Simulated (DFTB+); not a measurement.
**Frequency calculation, with input and output: PH₂ (charge −1)**

PH₂ (phosphanide), charge −1, computed with DFTB2, R-SCC (DFTB+ 25.1).

The geometry was optimised with DFTB2.

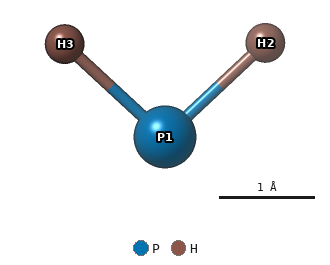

Figure 1. The input geometry (ball-and-stick view, seen on its broad side; atoms are numbered from 1 in the order of the input). Bond lengths as drawn: H–P 1.45 Å.

**Input (dftb_in.hsd)**
```
# DFTB2 harmonic vibrations
Geometry = GenFormat {
  <<< "mol.gen"
}
Driver = SecondDerivatives {
  Delta = 0.001
}
Hamiltonian = DFTB {
  SCC = Yes
  SlaterKosterFiles = Type2FileNames {
    Prefix = "slakos/"
    Separator = ""
    Suffix = ".spl"
    LowerCaseTypeName = Yes
  }
  MaxAngularMomentum = {
    P = "d"
    H = "s"
  }
  Charge = -1
  SCCTolerance = 1e-09
  Filling = Fermi {
    Temperature [K] = 300
  }
}
Options = {
  WriteResultsTag = Yes
}
ParserOptions = {
  ParserVersion = 14
}
```

**File mol.gen**
```
3 C
P H
   1  1      0.520849     -0.306547      0.255794
   2  2      0.134132      1.090737      0.191730
   3  2     -0.655167     -0.784369     -0.447576
```

**File modes_in.hsd**
```
Geometry = GenFormat {
  <<< "mol.gen"
}
Hessian = {
  <<< "hessian.out"
}
RemoveTranslation = Yes
RemoveRotation = Yes
InputVersion = 3
```

Run on 1 thread of Intel Xeon @ 2.60GHz (Ice Lake), 24 GiB of memory available, shared host.

Launch command:
```bash
dftb+ > output.log && modes > modes.log
```

**What the program printed**
```
|  DFTB+ development version (commit: a23bfb2)

Reading input file 'dftb_in.hsd'
Parser version: 14

--------------------------------------------------------------------------------
Reading SK-files:
./slakos/pp.spl
./slakos/ph.spl
./slakos/hh.spl
Done.

Processed input in HSD format written to 'dftb_pin.hsd'

Starting initialization...
--------------------------------------------------------------------------------
WARNING!
-> Dipole printed for a charged system : origin dependent quantity
OpenMP threads:              1
Chosen random seed:          1763715145
Current stacksize:           unlimited
Mode:                        2nd derivatives calculation
Mode:                        Calculated for atoms:
           1           2           3
Self consistent charges:     Yes
SCC-tolerance:                 0.100000E-08
Max. scc iterations:                    100
Shell resolved Hubbard:      No
Spin polarisation:           No
Nr. of up electrons:             4.000000
Nr. of down electrons:           4.000000
Periodic boundaries:         No
Electronic solver:           Relatively robust
Mixer:                       Broyden mixer
Mixing parameter:                  0.200000
Nr. of chrg. vec. in memory:            100
Max. SCC-cycles:                        100
Electronic temperature:              0.950045E-03 H      0.258520E-01 eV
Initial charges:             Set automatically (system chrg:  -0.100E+01)
Included shells:             P:  s, p, d
                             H:  s
Extra options:
                             Mulliken analysis
Force type                   original

--------------------------------------------------------------------------------

***  Geometry step: 0

 iSCC Total electronic   Diff electronic      SCC error
    1   -0.24812007E+01    0.00000000E+00    0.22920637E+00
    2   -0.24819602E+01   -0.24812007E+01    0.14987897E+00
    3   -0.24825273E+01   -0.75954445E-03    0.95103609E-04
    4   -0.24825273E+01   -0.56706501E-03    0.66251473E-05
    5   -0.24825273E+01   -0.23355895E-09    0.10668039E-06
    6   -0.24825273E+01   -0.41713299E-11    0.43698378E-12

Total Energy:                       -2.5079275857 H          -68.2442 eV
Extrapolated to 0K:                 -2.5079275857 H          -68.2442 eV
Total Mermin free energy:           -2.5079275857 H          -68.2442 eV
Force related energy:               -2.5079275857 H          -68.2442 eV

--------------------------------------------------------------------------------

***  Geometry step: 1

 iSCC Total electronic   Diff electronic      SCC error
    1   -0.24824543E+01    0.00000000E+00    0.74457268E-03
    2   -0.24824544E+01    0.72966037E-04    0.48697999E-03
    3   -0.24824544E+01   -0.10063378E-07    0.18474763E-05
    4   -0.24824544E+01   -0.75611166E-08    0.11336957E-06
    5   -0.24824544E+01   -0.24513724E-12    0.35527137E-14

Total Energy:                       -2.5079275949 H          -68.2442 eV
Extrapolated to 0K:                 -2.5079275949 H          -68.2442 eV
Total Mermin free energy:           -2.5079275949 H          -68.2442 eV
Force related energy:               -2.5079275949 H          -68.2442 eV

--------------------------------------------------------------------------------

***  Geometry step: 2

 iSCC Total electronic   Diff electronic      SCC error
    1   -0.24824694E+01    0.00000000E+00    0.40412958E-03
    2   -0.24824694E+01   -0.15012013E-04    0.26591523E-03
    3   -0.24824694E+01   -0.61570917E-08    0.10741290E-05
    4   -0.24824694E+01   -0.47157225E-08    0.16059932E-07
    5   -0.24824694E+01   -0.43520743E-13    0.44408921E-14

Total Energy:                       -2.5079275719 H          -68.2442 eV
Extrapolated to 0K:                 -2.5079275719 H          -68.2442 eV
Total Mermin free energy:           -2.5079275719 H          -68.2442 eV
Force related energy:               -2.5079275719 H          -68.2442 eV

--------------------------------------------------------------------------------

***  Geometry step: 3

 iSCC Total electronic   Diff electronic      SCC error
    1   -0.24825123E+01    0.00000000E+00    0.67984602E-03
    2   -0.24825123E+01   -0.42895341E-04    0.44697113E-03
    3   -0.24825123E+01   -0.14277124E-07    0.26915477E-05
    4   -0.24825123E+01   -0.10903243E-07    0.48453863E-07
    5   -0.24825123E+01   -0.36459724E-12    0.11990409E-13

Total Energy:                       -2.5079275663 H          -68.2442 eV
Extrapolated to 0K:                 -2.5079275663 H          -68.2442 eV
Total Mermin free energy:           -2.5079275663 H          -68.2442 eV
Force related energy:               -2.5079275663 H          -68.2442 eV

--------------------------------------------------------------------------------

***  Geometry step: 4

 iSCC Total electronic   Diff electronic      SCC error
    1   -0.24825087E+01    0.00000000E+00    0.32736035E-03
    2   -0.24825087E+01    0.35653440E-05    0.21558218E-03
    3   -0.24825088E+01   -0.52023852E-08    0.35531374E-06
    4   -0.24825088E+01   -0.39896841E-08    0.25997899E-07
    5   -0.24825088E+01   -0.31086245E-14    0.26645353E-14

Total Energy:                       -2.5079276373 H          -68.2442 eV
Extrapolated to 0K:                 -2.5079276373 H          -68.2442 eV
Total Mermin free energy:           -2.5079276373 H          -68.2442 eV
Force related energy:               -2.5079276373 H          -68.2442 eV

--------------------------------------------------------------------------------

***  Geometry step: 5

 iSCC Total electronic   Diff electronic      SCC error
    1   -0.24824729E+01    0.00000000E+00    0.36559097E-03
    2   -0.24824729E+01    0.35829585E-04    0.23913062E-03
    3   -0.24824729E+01   -0.32732848E-08    0.14402869E-05
    4   -0.24824729E+01   -0.24728157E-08    0.12584610E-07
    5   -0.24824729E+01   -0.13145041E-12    0.22204460E-14

Total Energy:                       -2.5079276417 H          -68.2442 eV
Extrapolated to 0K:                 -2.5079276417 H          -68.2442 eV
Total Mermin free energy:           -2.5079276417 H          -68.2442 eV
Force related energy:               -2.5079276417 H          -68.2442 eV

--------------------------------------------------------------------------------

***  Geometry step: 6

 iSCC Total electronic   Diff electronic      SCC error
    1   -0.24824818E+01    0.00000000E+00    0.16642069E-03
    2   -0.24824818E+01   -0.88892178E-05    0.10945488E-03
    3   -0.24824818E+01   -0.95688479E-09    0.54215546E-06
    4   -0.24824818E+01   -0.73207351E-09    0.10010677E-08
    5   -0.24824818E+01   -0.14210855E-13    0.88817842E-15

Total Energy:                       -2.5079276557 H          -68.2442 eV
Extrapolated to 0K:                 -2.5079276557 H          -68.2442 eV
Total Mermin free energy:           -2.5079276557 H          -68.2442 eV
Force related energy:               -2.5079276557 H          -68.2442 eV

--------------------------------------------------------------------------------

***  Geometry step: 7

 iSCC Total electronic   Diff electronic      SCC error
    1   -0.24824999E+01    0.00000000E+00    0.20469510E-03
    2   -0.24824999E+01   -0.18040765E-04    0.13392022E-03
    3   -0.24824999E+01   -0.10950023E-08    0.84701315E-06
    4   -0.24824999E+01   -0.82853369E-09    0.23382503E-08
    5   -0.24824999E+01   -0.44853010E-13    0.17763568E-14

Total Energy:                       -2.5079276442 H          -68.2442 eV
Extrapolated to 0K:                 -2.5079276442 H          -68.2442 eV
Total Mermin free energy:           -2.5079276442 H          -68.2442 eV
Force related energy:               -2.5079276442 H          -68.2442 eV

--------------------------------------------------------------------------------

***  Geometry step: 8

 iSCC Total electronic   Diff electronic      SCC error
    1   -0.24825235E+01    0.00000000E+00    0.22720504E-03
    2   -0.24825235E+01   -0.23614047E-04    0.14924139E-03
    3   -0.24825235E+01   -0.14473827E-08    0.10304676E-05
    4   -0.24825235E+01   -0.10992807E-08    0.26007694E-08
    5   -0.24825235E+01   -0.60840222E-13    0.53290705E-14

Total Energy:                       -2.5079275872 H          -68.2442 eV
Extrapolated to 0K:                 -2.5079275872 H          -68.2442 eV
Total Mermin free energy:           -2.5079275872 H          -68.2442 eV
Force related energy:               -2.5079275872 H          -68.2442 eV

--------------------------------------------------------------------------------

***  Geometry step: 9

 iSCC Total electronic   Diff electronic      SCC error
    1   -0.24824582E+01    0.00000000E+00    0.65224839E-03
    2   -0.24824582E+01    0.65268221E-04    0.42818639E-03
    3   -0.24824582E+01   -0.11920024E-07    0.29604845E-05
    4   -0.24824582E+01   -0.90305319E-08    0.63025412E-07
    5   -0.24824582E+01   -0.51336713E-12    0.10880186E-13

Total Energy:                       -2.5079275735 H          -68.2442 eV
Extrapolated to 0K:                 -2.5079275735 H          -68.2442 eV
Total Mermin free energy:           -2.5079275735 H          -68.2442 eV
Force related energy:               -2.5079275735 H          -68.2442 eV

--------------------------------------------------------------------------------

***  Geometry step: 10

 iSCC Total electronic   Diff electronic      SCC error
    1   -0.24824893E+01    0.00000000E+00    0.30626251E-03
    2   -0.24824893E+01   -0.31116244E-04    0.20110729E-03
    3   -0.24824894E+01   -0.26273517E-08    0.13982380E-05
    4   -0.24824894E+01   -0.19926860E-08    0.65651784E-08
    5   -0.24824894E+01   -0.11413093E-12    0.88817842E-15

Total Energy:                       -2.5079276637 H          -68.2442 eV
Extrapolated to 0K:                 -2.5079276637 H          -68.2442 eV
Total Mermin free energy:           -2.5079276637 H          -68.2442 eV
Force related energy:               -2.5079276637 H          -68.2442 eV

--------------------------------------------------------------------------------

***  Geometry step: 11

 iSCC Total electronic   Diff electronic      SCC error
    1   -0.24824923E+01    0.00000000E+00    0.47156970E-04
    2   -0.24824923E+01   -0.29829237E-05    0.30850032E-04
    3   -0.24824923E+01   -0.45565773E-10    0.14724818E-06
    4   -0.24824923E+01   -0.34341419E-10    0.31793235E-10

Total Energy:                       -2.5079276558 H          -68.2442 eV
Extrapolated to 0K:                 -2.5079276558 H          -68.2442 eV
Total Mermin free energy:           -2.5079276558 H          -68.2442 eV
Force related energy:               -2.5079276558 H          -68.2442 eV

--------------------------------------------------------------------------------

***  Geometry step: 12

 iSCC Total electronic   Diff electronic      SCC error
    1   -0.24824634E+01    0.00000000E+00    0.29341113E-03
    2   -0.24824634E+01    0.28938746E-04    0.19190450E-03
    3   -0.24824634E+01   -0.22609279E-08    0.12330523E-05
    4   -0.24824634E+01   -0.17092643E-08    0.65681476E-08
    5   -0.24824634E+01   -0.94146912E-13    0.44408921E-15

Total Energy:                       -2.5079276040 H          -68.2442 eV
Extrapolated to 0K:                 -2.5079276040 H          -68.2442 eV
Total Mermin free energy:           -2.5079276040 H          -68.2442 eV
Force related energy:               -2.5079276040 H          -68.2442 eV

--------------------------------------------------------------------------------

***  Geometry step: 13

 iSCC Total electronic   Diff electronic      SCC error
    1   -0.24825183E+01    0.00000000E+00    0.55880212E-03
    2   -0.24825183E+01   -0.54890384E-04    0.36696435E-03
    3   -0.24825183E+01   -0.87232661E-08    0.24882909E-05
    4   -0.24825183E+01   -0.66148740E-08    0.42791620E-07
    5   -0.24825183E+01   -0.36770587E-12    0.59952043E-14

Total Energy:                       -2.5079276063 H          -68.2442 eV
Extrapolated to 0K:                 -2.5079276063 H          -68.2442 eV
Total Mermin free energy:           -2.5079276063 H          -68.2442 eV
Force related energy:               -2.5079276063 H          -68.2442 eV

--------------------------------------------------------------------------------

***  Geometry step: 14

 iSCC Total electronic   Diff electronic      SCC error
    1   -0.24824797E+01    0.00000000E+00    0.38302160E-03
    2   -0.24824797E+01    0.38639420E-04    0.25148906E-03
    3   -0.24824797E+01   -0.41086996E-08    0.17240004E-05
    4   -0.24824797E+01   -0.31149376E-08    0.12897341E-07
    5   -0.24824797E+01   -0.17319479E-12    0.53290705E-14

Total Energy:                       -2.5079276333 H          -68.2442 eV
Extrapolated to 0K:                 -2.5079276333 H          -68.2442 eV
Total Mermin free energy:           -2.5079276333 H          -68.2442 eV
Force related energy:               -2.5079276333 H          -68.2442 eV

--------------------------------------------------------------------------------

***  Geometry step: 15

 iSCC Total electronic   Diff electronic      SCC error
    1   -0.24825020E+01    0.00000000E+00    0.20685625E-03
    2   -0.24825020E+01   -0.22324618E-04    0.13587554E-03
    3   -0.24825020E+01   -0.12091728E-08    0.95380605E-06
    4   -0.24825020E+01   -0.91883301E-09    0.17870796E-08
    5   -0.24825020E+01   -0.50182081E-13    0.17763568E-14

Total Energy:                       -2.5079276525 H          -68.2442 eV
Extrapolated to 0K:                 -2.5079276525 H          -68.2442 eV
Total Mermin free energy:           -2.5079276525 H          -68.2442 eV
Force related energy:               -2.5079276525 H          -68.2442 eV

--------------------------------------------------------------------------------

***  Geometry step: 16

 iSCC Total electronic   Diff electronic      SCC error
    1   -0.24824744E+01    0.00000000E+00    0.26958605E-03
    2   -0.24824744E+01    0.27575979E-04    0.17701103E-03
    3   -0.24824744E+01   -0.20382709E-08    0.12328985E-05
    4   -0.24824744E+01   -0.15456623E-08    0.42987678E-08
    5   -0.24824744E+01   -0.88817842E-13    0.88817842E-15

Total Energy:                       -2.5079276402 H          -68.2442 eV
Extrapolated to 0K:                 -2.5079276402 H          -68.2442 eV
Total Mermin free energy:           -2.5079276402 H          -68.2442 eV
Force related energy:               -2.5079276402 H          -68.2442 eV

--------------------------------------------------------------------------------

***  Geometry step: 17

 iSCC Total electronic   Diff electronic      SCC error
    1   -0.24825073E+01    0.00000000E+00    0.33208836E-03
    2   -0.24825073E+01   -0.32835411E-04    0.21807067E-03
    3   -0.24825073E+01   -0.30825311E-08    0.14886784E-05
    4   -0.24825073E+01   -0.23372664E-08    0.89947887E-08
    5   -0.24825073E+01   -0.13189450E-12    0.26645353E-14

Total Energy:                       -2.5079276436 H          -68.2442 eV
Extrapolated to 0K:                 -2.5079276436 H          -68.2442 eV
Total Mermin free energy:           -2.5079276436 H          -68.2442 eV
Force related energy:               -2.5079276436 H          -68.2442 eV

Second derivatives completed
Hessian matrix written to hessian.out
Born charges matrix written to born.out

--------------------------------------------------------------------------------
--------------------------------------------------------------------------------
SCC                                    +       0.03 ( 90.7%)       0.06 ( 96.6%)
--------------------------------------------------------------------------------
Missing                                +       0.00 (  9.3%)       0.00 (  3.4%)
Total                                  =       0.03 (100.0%)       0.06 (100.0%)
--------------------------------------------------------------------------------
```

**File modes.log**
```
|  DFTB+ (MODES 0.03)

Interpreting input file 'modes_in.hsd'
--------------------------------------------------------------------------------
--------------------------------------------------------------------------------

Starting main program

 Vibrational modes
      freq.
Mode  cm-1
    1   -0.00
    2   -0.00
    3   -0.00
    4    0.00
    5    0.00
    6    0.00
    7 1034.97
    8 2156.80
    9 2173.59
```

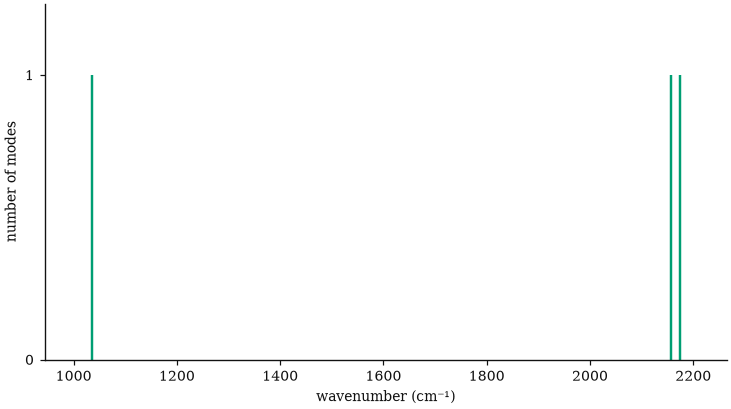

Figure 2. Harmonic vibrational wavenumbers from the force constants; neighbouring modes closer than 5 cm⁻¹ are counted in one stick. 3 modes from 1035 to 2174 cm⁻¹, none imaginary.

**Results in brief**

```csv
quantity,value
outcome,converged
total energy,−2.507928 hartree
zero-point energy,0.012223 hartree
"wavenumbers, lowest and highest",1035 and 2174 cm⁻¹
peak memory,0.07 GiB
```

Run time: the DFTB+ run behind this (3 atoms in its input) took 0.1 s of wall time on one thread of Intel Xeon at 2.6 GHz (Ice Lake). The machine was shared, so the time is rough.
